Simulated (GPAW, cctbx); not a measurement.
# Where the spherical-atom model fails for SiC

SiC (space group P6₃mc, No. 186); a = 3.100 Å and c = 10.151 Å. X-ray intensities were simulated from a density by PBE in GPAW (a 550 eV cutoff and 7 × 7 × 2 k-points), with known thermal motion and noise (60,000 counts for the strongest reflection, and 0.5 % on top), and then refined in cctbx with spherical atoms, as is usual. The goodness of fit tells how far the misfit exceeds the noise, for three ranges of the data; d is the spacing of the reflecting planes.

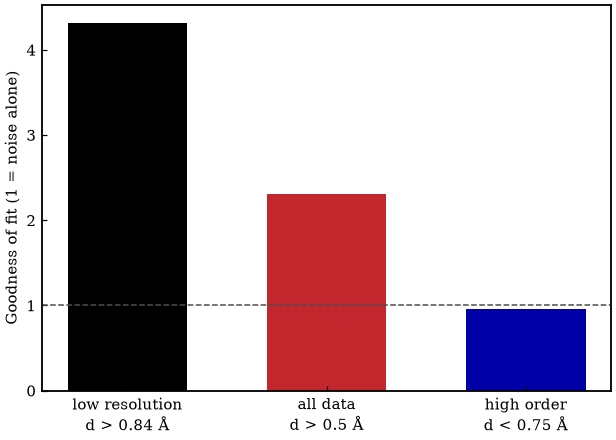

With the low-resolution data alone the goodness of fit is 4.3, with the high-order data 1.0. Electrons moved by bonding scatter mostly to low angles, and spherical atoms can't follow them there. In all three fits the displacement parameters stay within 5 % or three standard uncertainties of the true ones.

```
          data  unique reflections  goodness of fit  R1 (%)
low resolution                  87             4.32    1.01
      all data                 327             2.31    0.73
    high order                 219             0.96    0.46
```

What the underlying runs cost (SiC), on shared hosts:

| program | run | level | atoms | k-mesh | cutoff | hardware | runs | wall time |
| --- | --- | --- | --- | --- | --- | --- | --- | --- |
| GPAW | SCF and density | PBE | 8 | 7×7×2 | 550 eV | 8 MPI ranks of Arm Neoverse V2 | 1 | 7.1 s |
| cctbx | simulated reflections | – | – | – | – | 1 thread of Arm Neoverse V2 | 1 | 0.25 s |
| cctbx | refinement | – | – | – | – | 1 thread of Arm Neoverse V2 | 3 | 0.36 to 0.38 s each |

Each time is that of one step. Some steps read the files of earlier runs, which need not all be listed here.
